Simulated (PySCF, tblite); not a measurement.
# C₆H₁₁GeNO₂: geometry, infrared bands and NMR shifts

Aim: predict the infrared bands and NMR shifts of C₆H₁₁GeNO₂ (`C=C=C[C@@H]([GeH2][NH]C)C(=O)O`).

Programs: tblite 0.8.0 and PySCF 2.14.0, with density-fitted response routines of our own. Each step states its level of theory. These are calculated values for one molecule in the gas phase, unless marked as measured. Atoms are numbered from 0 throughout.

### 1 The starting structure

21 atoms, charge 0, multiplicity 1; geometry from: force field or distance geometry start.

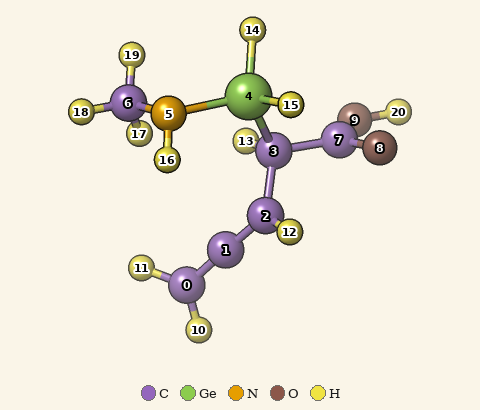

As it starts; carbon purple, germanium green, nitrogen amber, oxygen brown, hydrogen yellow, atoms numbered.

### 2 Geometry optimisation with GFN2-xTB

Job settings and geometry (Å):

```
{"job": {"kind": "relax", "xc": "GFN2-xTB", "basis": "xTB"}, "charge": 0, "multiplicity": 1}
C      1.969800    -1.375100    -2.102100
C      1.628400    -0.988500    -0.909100
C      1.308100    -0.615700     0.307200
C      0.482200     0.634500     0.515400
Ge    -1.259800     0.137300     1.266200
N     -2.108400    -1.117800     0.153700
C     -2.353700    -0.514800    -1.154300
C      1.196800     1.562800     1.464700
O      1.497600     1.181700     2.627900
O      1.510000     2.843400     1.044900
H      2.975200    -1.672200    -2.317400
H      1.211900    -1.390200    -2.882800
H      1.558200    -1.238500     1.155500
H      0.308800     1.153500    -0.442400
H     -2.144700     1.416100     1.379800
H     -1.062200    -0.476400     2.678900
H     -1.431900    -1.905000     0.026300
H     -1.402300    -0.242000    -1.648500
H     -2.881700    -1.249800    -1.788500
H     -2.999500     0.378600    -1.040100
H      1.988100     3.495000     1.664200
```

Run with:

```sh
$ OMP_NUM_THREADS=1 python probes_run.py task.json out
```

One launch serves the whole session: the jobs run in the order shown.

Output:

```text
step      E/eV     max force
  0    -852.35923    3.662
  1    -852.61395    4.045
  2    -852.81277    0.817
  3    -852.92005    0.984
  4    -853.02124    1.731
  5    -853.11593    1.303
  6    -853.21319    0.826
  7    -853.31112    0.628
  8    -853.33989    0.577
  9    -853.38383    0.451
 10    -853.40258    0.402
 11    -853.42052    0.300
 12    -853.43150    0.299
 13    -853.44161    0.306
 14    -853.44949    0.291
 15    -853.45504    0.152
 16    -853.45902    0.140
 17    -853.46266    0.154
 18    -853.46677    0.184
 19    -853.47139    0.168
 20    -853.47644    0.171
 21    -853.48155    0.173
 22    -853.48664    0.160
 23    -853.49125    0.172
 24    -853.49559    0.157
 25    -853.49971    0.154
 26    -853.50349    0.137
 27    -853.50622    0.117
 28    -853.50814    0.083
 29    -853.50986    0.099
 30    -853.51192    0.104
 31    -853.51412    0.111
 32    -853.51610    0.092
 33    -853.51765    0.096
 34    -853.51909    0.106
 35    -853.52055    0.115
 36    -853.52211    0.116
 37    -853.52372    0.101
 38    -853.52549    0.118
 39    -853.52755    0.108
 40    -853.52987    0.124
 41    -853.53199    0.114
 42    -853.53372    0.097
 43    -853.53525    0.106
 44    -853.53678    0.085
 45    -853.53814    0.091
 46    -853.53927    0.090
 47    -853.54016    0.099
 48    -853.54104    0.072
 49    -853.54210    0.071
 50    -853.54335    0.086
 51    -853.54450    0.061
 52    -853.54542    0.073
 53    -853.54617    0.059
 54    -853.54680    0.058
 55    -853.54747    0.065
 56    -853.54839    0.078
 57    -853.54949    0.084
 58    -853.55082    0.087
 59    -853.55234    0.084
 60    -853.55381    0.092
 61    -853.55540    0.103
 62    -853.55677    0.096
 63    -853.55823    0.067
 64    -853.55912    0.083
 65    -853.56004    0.068
 66    -853.56087    0.062
 67    -853.56186    0.064
 68    -853.56275    0.069
 69    -853.56349    0.062
 70    -853.56397    0.050
 71    -853.56443    0.050
 72    -853.56491    0.053
 73    -853.56554    0.055
 74    -853.56593    0.053
 75    -853.56634    0.049
 76    -853.56671    0.049
 77    -853.56715    0.055
 78    -853.56760    0.057
 79    -853.56805    0.052
 80    -853.56853    0.051
 81    -853.56920    0.056
 82    -853.57014    0.080
 83    -853.57139    0.112
 84    -853.57260    0.159
 85    -853.57408    0.075
 86    -853.57505    0.130
 87    -853.57627    0.112
 88    -853.57753    0.172
 89    -853.57874    0.117
 90    -853.57904    0.365
 91    -853.58054    0.076
 92    -853.58145    0.066
 93    -853.58269    0.084
 94    -853.58335    0.074
 95    -853.58435    0.067
 96    -853.58483    0.065
 97    -853.58518    0.072
 98    -853.58547    0.049
 99    -853.58600    0.083
100    -853.58644    0.090
101    -853.58692    0.074
102    -853.58725    0.040
103    -853.58752    0.041
104    -853.58778    0.043
105    -853.58801    0.031
106    -853.58819    0.051
107    -853.58833    0.023
108    -853.58844    0.040
109    -853.58856    0.030
110    -853.58870    0.043
111    -853.58883    0.072
112    -853.58899    0.034
113    -853.58922    0.032
114    -853.58938    0.036
115    -853.58958    0.044
116    -853.58979    0.049
117    -853.58999    0.038
118    -853.59014    0.030
119    -853.59026    0.029
120    -853.59037    0.023
121    -853.59048    0.028
122    -853.59061    0.024
123    -853.59071    0.022
124    -853.59079    0.017
125    -853.59085    0.016
126    -853.59091    0.019
127    -853.59098    0.023
128    -853.59108    0.025
129    -853.59118    0.025
130    -853.59127    0.025
131    -853.59135    0.019
132    -853.59141    0.016
133    -853.59145    0.015
134    -853.59149    0.014
135    -853.59153    0.019
136    -853.59156    0.020
137    -853.59161    0.019
138    -853.59167    0.022
139    -853.59174    0.019
140    -853.59181    0.019
141    -853.59187    0.016
142    -853.59192    0.015
143    -853.59195    0.014
144    -853.59198    0.014
145    -853.59202    0.015
146    -853.59207    0.016
147    -853.59214    0.020
148    -853.59222    0.023
149    -853.59235    0.033
150    -853.59253    0.042
151    -853.59274    0.046
152    -853.59295    0.042
153    -853.59311    0.045
154    -853.59325    0.040
155    -853.59342    0.043
156    -853.59362    0.045
157    -853.59387    0.057
158    -853.59410    0.049
159    -853.59431    0.033
160    -853.59450    0.035
161    -853.59470    0.036
162    -853.59489    0.039
163    -853.59505    0.031
164    -853.59516    0.023
165    -853.59525    0.022
166    -853.59533    0.022
167    -853.59542    0.024
168    -853.59551    0.018
169    -853.59555    0.013
170    -853.59559    0.014
171    -853.59563    0.017
172    -853.59569    0.015
173    -853.59574    0.014
174    -853.59577    0.016
175    -853.59580    0.017
176    -853.59584    0.019
177    -853.59589    0.015
178    -853.59592    0.011
179    -853.59595    0.011
180    -853.59597    0.012
181    -853.59600    0.017
182    -853.59605    0.016
183    -853.59609    0.013
184    -853.59614    0.019
185    -853.59618    0.019
186    -853.59623    0.020
187    -853.59626    0.016
188    -853.59629    0.010
189    -853.59630    0.011
190    -853.59632    0.014
191    -853.59633    0.011
192    -853.59635    0.009
```

Hardware: 1 thread of Arm Neoverse V1, shared host.

Step by step: (not every step is listed)

```
step  energy from step 0 (eV)  largest force (eV/Å)
   0                   0.0000                3.6617
   1                  -0.2547                4.0451
   2                  -0.4535                0.8171
   3                  -0.5608                0.9841
   4                  -0.6620                1.7309
   5                  -0.7567                1.3026
   6                  -0.8540                0.8265
   7                  -0.9519                0.6284
   8                  -0.9807                0.5775
  25                  -1.1405                0.1539
  42                  -1.1745                0.0968
  59                  -1.1931                0.0839
  76                  -1.2075                0.0487
  93                  -1.2235                0.0843
 110                  -1.2295                0.0432
 127                  -1.2317                0.0228
 144                  -1.2328                0.0140
 161                  -1.2355                0.0365
 178                  -1.2367                0.0110
 187                  -1.2370                0.0162
 188                  -1.2371                0.0105
 189                  -1.2371                0.0114
 190                  -1.2371                0.0140
 191                  -1.2371                0.0112
 192                  -1.2371                0.0093
```

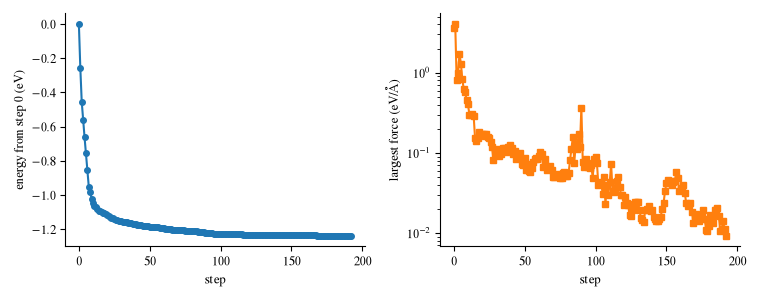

Energy and force, step by step.

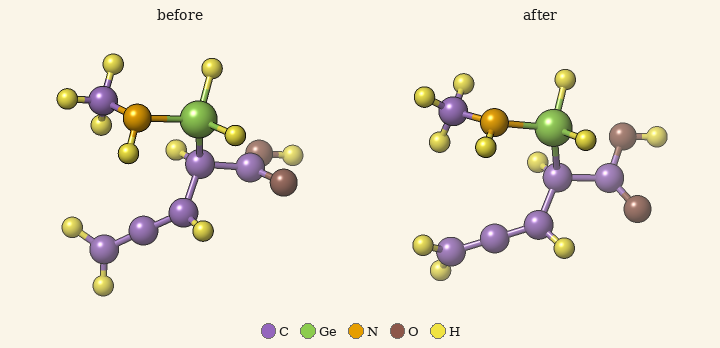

Before and after, at one scale.

Distances of close pairs at the start and the end, largest changes first:

```
   bond  before (Å)  after (Å)  change (Å)
 C3–Ge4       1.961      2.044      +0.083
 Ge4–N5       1.880      1.812      -0.067
  C7–O8       1.260      1.203      -0.058
Ge4–H14       1.559      1.504      -0.055
Ge4–H15       1.553      1.503      -0.050
 O9–H20       1.018      0.969      -0.049
 N5–H16       1.046      1.011      -0.035
  C7–O9       1.384      1.352      -0.031
```

The next job starts from the end point, and lists it.

### 3 Harmonic vibrations with GFN2-xTB

Job settings and geometry (Å):

```
{"job": {"kind": "ir", "xc": "GFN2-xTB", "basis": "xTB"}, "charge": 0, "multiplicity": 1}
C      1.691994    -1.600802    -2.135833
C      1.629098    -1.059005    -0.961468
C      1.569544    -0.489364     0.203818
C      0.769777     0.733286     0.494177
Ge    -1.105142     0.292491     1.177092
N     -2.013858    -0.850662     0.103583
C     -2.240308    -0.540539    -1.298217
C      1.322480     1.547281     1.598579
O      2.165314     1.220405     2.391817
O      0.692774     2.741867     1.672365
H      2.453243    -1.323870    -2.848796
H      1.002366    -2.368784    -2.451625
H      2.111502    -0.895987     1.048569
H      0.623025     1.354106    -0.391058
H     -1.913250     1.560634     1.214872
H     -1.067127    -0.378164     2.521376
H     -1.799010    -1.831280     0.221826
H     -1.364778    -0.731972    -1.927997
H     -3.078251    -1.128431    -1.676135
H     -2.495585     0.515685    -1.379484
H      1.037272     3.250046     2.422067
```

Output:

```text
mode    cm-1     km/mol
  1      24.1      0.13
  2      32.2      0.39
  3      47.7      1.25
  4      61.3      0.88
  5     101.7      0.64
  6     118.3      2.06
  7     134.1      2.59
  8     173.0      0.59
  9     204.6      8.32
 10     231.6      2.20
 11     246.4      8.63
 12     292.9      2.28
 13     388.2     16.71
 14     414.0     51.07
 15     449.1     50.81
 16     509.2    153.03
 17     525.2     30.95
 18     553.4     35.14
 19     598.2      1.03
 20     617.8     39.32
 21     632.6     89.41
 22     664.5     95.72
 23     695.2    169.76
 24     725.6     70.57
 25     780.0    184.30
 26     848.8     27.47
 27     851.1     19.38
 28     943.5     46.98
 29     976.5      0.39
 30    1013.3    104.63
 31    1048.4     19.48
 32    1062.2     81.53
 33    1090.8    261.64
 34    1094.3     30.61
 35    1118.0     18.06
 36    1157.8     36.72
 37    1174.8     26.16
 38    1237.2    152.49
 39    1322.7     21.12
 40    1335.6     43.20
 41    1417.1      1.61
 42    1446.2     11.23
 43    1485.4      5.35
 44    1496.6      1.96
 45    1777.2    585.38
 46    1940.7    258.96
 47    2014.1    482.86
 48    2086.2     92.61
 49    2910.3     43.24
 50    2951.2     18.49
 51    2979.0     51.11
 52    2999.7     26.78
 53    3033.6      7.78
 54    3062.5     24.49
 55    3068.0     21.69
 56    3404.0      4.84
 57    3463.3     40.65
```

The strongest bands and the atoms that carry them (share of the mass-weighted mode):

```
cm⁻¹  km/mol                                 atoms
 509   153.0                     N5 37 %, H16 34 %
 695   169.8                    H14 73 %, H15 12 %
 780   184.3                    H14 49 %, H15 47 %
1091   261.6  H13 23 %, C7 19 %, O9 18 %, H20 11 %
1237   152.5  C7 35 %, H20 15 %, H13 11 %, C2 10 %
1777   585.4                      C7 63 %, O8 34 %
1941   259.0                    H14 60 %, H15 39 %
2014   482.9                    H15 60 %, H14 38 %
```

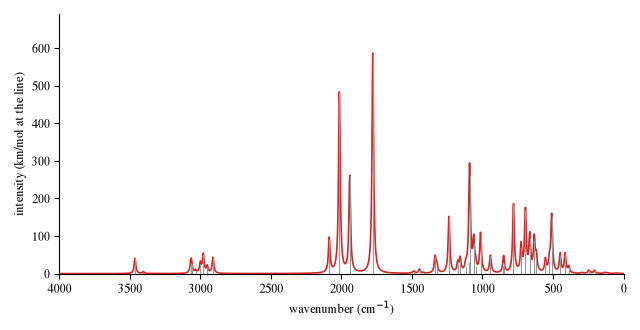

The infrared spectrum from these modes, unscaled. Lines are broadened to a width of 14 cm⁻¹ (Lorentzian).

### 4 Nuclear shieldings: PBE0/pcSseg-1

Same as in step 3 but for these lines:

```diff
@@ -1,2 +1,2 @@
-{"job": {"kind": "ir", "xc": "GFN2-xTB", "basis": "xTB"}, "charge": 0, "multiplicity": 1}
+{"job": {"kind": "nmr", "xc": "PBE0", "basis": "pcSseg-1"}, "charge": 0, "multiplicity": 1}
 C      1.691994    -1.600802    -2.135833
```

Level: GIAO PBE0/pcSseg-1 NMR shielding, non-relativistic, gas phase.

Output:

```text
coarse grid: 81168 points
cycle   1  E = -2516.1560159413  dE =  8.548e-01  |g| = 1.297e+00  |ddm| = 4.485e+00
cycle   2  E = -2515.7686476739  dE =  3.874e-01  |g| = 1.919e+00  |ddm| = 2.371e+00
cycle   3  E = -2516.3519166268  dE = -5.833e-01  |g| = 4.221e-01  |ddm| = 1.845e+00
cycle   4  E = -2516.3830377659  dE = -3.112e-02  |g| = 1.108e-01  |ddm| = 3.727e-01
cycle   5  E = -2516.3848353368  dE = -1.798e-03  |g| = 3.335e-02  |ddm| = 8.165e-02
cycle   6  E = -2516.3850388369  dE = -2.035e-04  |g| = 8.589e-03  |ddm| = 2.999e-02
cycle   7  E = -2516.3850517813  dE = -1.294e-05  |g| = 2.538e-03  |ddm| = 9.296e-03
cycle   8  E = -2516.3850531696  dE = -1.388e-06  |g| = 9.568e-04  |ddm| = 2.883e-03
final grid: 172792 points
cycle   9  E = -2516.3851445984  dE =  3.747e-07  |g| = 1.681e-03  |ddm| = 3.621e-03
cycle  10  E = -2516.3851430282  dE =  1.570e-06  |g| = 3.068e-03  |ddm| = 4.023e-03
cycle  11  E = -2516.3851452754  dE = -2.247e-06  |g| = 1.804e-04  |ddm| = 2.619e-03
cycle  12  E = -2516.3851452813  dE = -5.887e-09  |g| = 2.798e-05  |ddm| = 1.403e-04
cycle  13  E = -2516.3851452814  dE = -1.114e-10  |g| = 1.234e-05  |ddm| = 3.185e-05
converged SCF energy = -2516.3851452814

GIAO shielding tensors (ppm)
atom      isotropic    diamagn.    paramagn.     s11        s22        s33       span
  0 C      107.035     262.175    -155.139     19.218    131.505    170.384    151.166
  1 C      -33.316     263.423    -296.739    -66.227    -38.829      5.108     71.336
  2 C       95.247     260.553    -165.306     11.576    114.554    159.612    148.036
  3 C      146.795     251.847    -105.053    117.659    143.924    178.802     61.143
  4 Ge    1376.884    2757.682   -1380.798   1238.897   1380.238   1511.516    272.619
  5 N      242.691     327.912     -85.221    223.799    244.015    260.260     36.461
  6 C      150.977     246.569     -95.592    127.292    139.791    185.848     58.556
  7 C       11.459     251.086    -239.627    -93.695     53.367     74.707    168.402
  8 O      -79.120     401.244    -480.364   -323.933   -194.428    281.001    604.934
  9 O      127.859     391.689    -263.830    -15.098    139.965    258.710    273.808
 10 H       26.629      28.148      -1.520     24.344     24.996     30.546      6.202
 11 H       26.775      32.330      -5.554     24.283     25.638     30.406      6.123
 12 H       25.660      31.473      -5.813     22.379     26.429     28.174      5.795
 13 H       28.122      33.859      -5.737     25.313     27.892     31.162      5.849
 14 H       26.800      30.617      -3.817     19.367     23.300     37.734     18.367
 15 H       27.330      30.680      -3.350     20.480     23.119     38.391     17.911
 16 H       31.160      35.847      -4.687     22.753     28.726     42.001     19.247
 17 H       28.628      33.433      -4.805     22.343     28.507     35.035     12.692
 18 H       28.654      28.337       0.317     23.343     25.964     36.655     13.312
 19 H       29.181      31.067      -1.886     25.138     27.164     35.241     10.102
 20 H       25.927      28.933      -3.006     19.829     22.873     35.080     15.251
```

Wall time 78 s (1 thread of Arm Neoverse V1, shared host); peak memory 1.2 GiB.

The references, computed at this level on geometries of the same kind, shield at (ppm): ¹H TMS 31.72, ¹³C TMS 186.9, ¹⁵N NH3 267.7, ¹⁷O H2O 336.1, ⁷³Ge GeMe4 1331. Their shielding less the atom's gives the shift. The references are single molecules in the gas phase, so shifts against H2O, NH3, PH3, H3PO4 or CFCl3 are not on the usual liquid scales and can be off by tens of ppm. Atoms listed in one row are averaged.

```
        atoms                                              environment  σ (ppm)  δ (ppm)
           C1                              central carbon of an allene    -33.3    220.2
           C7                                   carboxylic acid carbon     11.5    175.5
           C2                terminal carbon of a cumulated C=C=C unit     95.2     91.7
           C0                terminal carbon of a cumulated C=C=C unit    107.0     79.9
           C3                     sp3 CH bonded to Ge, α to a carbonyl    146.8     40.1
           C6                                methyl carbon bonded to N    151.0     35.9
          H12  hydrogen on a terminal carbon of a cumulated C=C=C unit    25.66     6.06
          H20                      hydrogen on an acid hydroxyl oxygen    25.93     5.79
     H10, H11  hydrogen on a terminal carbon of a cumulated C=C=C unit    26.70     5.02
          H14                   hydrogen on a germanium bonded to C, N    26.80     4.92
          H15                   hydrogen on a germanium bonded to C, N    27.33     4.39
          H13      hydrogen on an sp3 CH bonded to Ge, α to a carbonyl    28.12     3.59
H17, H18, H19                  hydrogen on a methyl carbon bonded to N    28.82     2.90
          H16                   hydrogen on a nitrogen bonded to C, Ge    31.16     0.56
          Ge4                            germanium bonded to C, N, 2 H     1377      -46
           N5                              nitrogen bonded to C, Ge, H    242.7     25.0
           O8                                          carbonyl oxygen    -79.1    415.2
           O9                                     acid hydroxyl oxygen    127.9    208.2
```

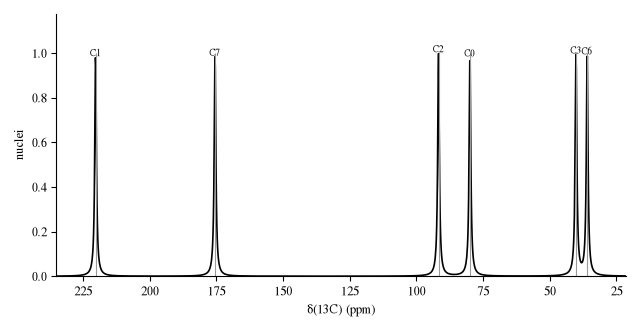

¹³C lines at the computed shifts, without couplings. Lines are broadened to a width of 0.74 ppm (Lorentzian).

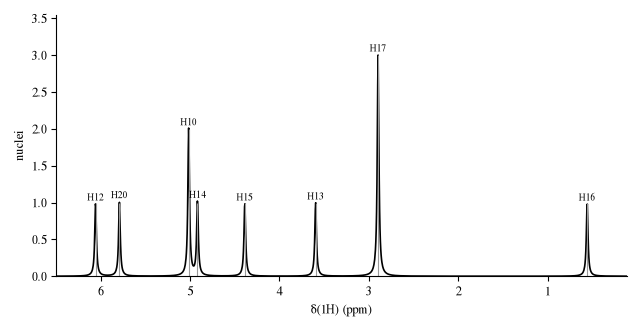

¹H lines at the computed shifts, without couplings. Lines are broadened to a width of 0.02 ppm (Lorentzian).

Charges from the same density, by scheme (e):

```
atoms  Mulliken    IAO  Hirshfeld  ESP fit
   C0     -0.15  -0.36      -0.12    -0.61
   C1     -0.12   0.02       0.00     0.25
   C2     -0.11  -0.20      -0.07    -0.55
   C3     -0.57  -0.39      -0.11     0.19
  Ge4      0.62   0.76       0.38     0.33
   N5     -0.73  -0.63      -0.25    -0.70
   C6     -0.10  -0.30      -0.07    -0.01
   C7      0.53   0.52       0.20     0.57
   O8     -0.40  -0.47      -0.27    -0.52
   O9     -0.38  -0.50      -0.17    -0.68
```

IAO charges:

C0 -0.36; C1 0.02; C2 -0.20; C3 -0.39; Ge4 0.76; N5 -0.63; C6 -0.30; C7 0.52; O8 -0.47; O9 -0.50; H10 0.17; H11 0.17; H12 0.18; H13 0.18; H14 -0.09; H15 -0.09; H16 0.25; H17 0.12; H18 0.14; H19 0.14; H20 0.37

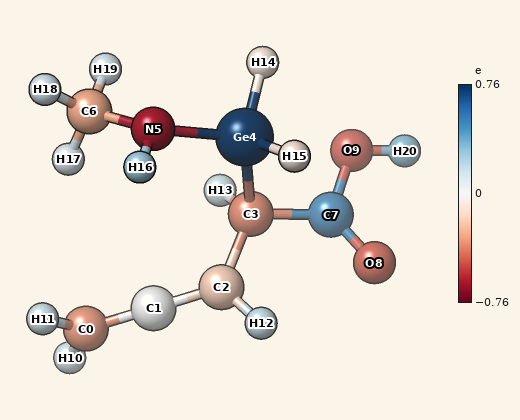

IAO charges, as colours on the atoms.

Mayer bond orders: C0–C1 2.08, C1–C2 1.91, C2–C3 1.00, C3–Ge4 0.75, Ge4–N5 0.96, N5–C6 0.97, C3–C7 0.96, C7–O8 1.97, C7–O9 1.10.

### 5 What came out

| quantity | value |
| --- | --- |
| strongest single infrared mode (GFN2-xTB) | 1777 cm⁻¹, 585 km/mol |
| zero-point energy (GFN2-xTB) | 95.8 kcal/mol |
| ¹³C shifts against TMS (PBE0/pcSseg-1) | 220.2, 175.5, 91.7, 79.9, 40.1, 35.9 ppm |
| ¹H shifts against TMS (PBE0/pcSseg-1, means over atoms taken as alike) | 6.06, 5.79, 5.02, 4.92, 4.39, 3.59, 2.90, 0.56 ppm |
| ⁷³Ge shifts against GeMe4 (PBE0/pcSseg-1) | -46 ppm |
| ¹⁵N shifts against NH3 (PBE0/pcSseg-1) | 25.0 ppm |
| ¹⁷O shifts against H2O (PBE0/pcSseg-1) | 415.2, 208.2 ppm |

In words: Relaxing lowered the energy by 1.237 eV in 192 steps; the close pair that moved most is C3–Ge4, from 1.961 to 2.044 Å. All 57 modes are real, so the xTB geometry is a minimum. The strongest single mode, at 1777 cm⁻¹, moves mainly C7 and O8. GFN2-xTB is a fitted tight-binding method: band positions and strengths are rough. Its intensities can rank the bands wrongly. C1 (central carbon of an allene) lies farthest downfield among carbon, at 220.2 ppm; the central sp carbon of an allene is among the most deshielded carbons of hydrocarbons. At PBE0/pcSseg-1: Shielding is most anisotropic at O8 (span 605 ppm, paramagnetic term -480 ppm). Spin-orbit coupling is left out, which matters for shieldings and couplings at and beside the heavy atoms.
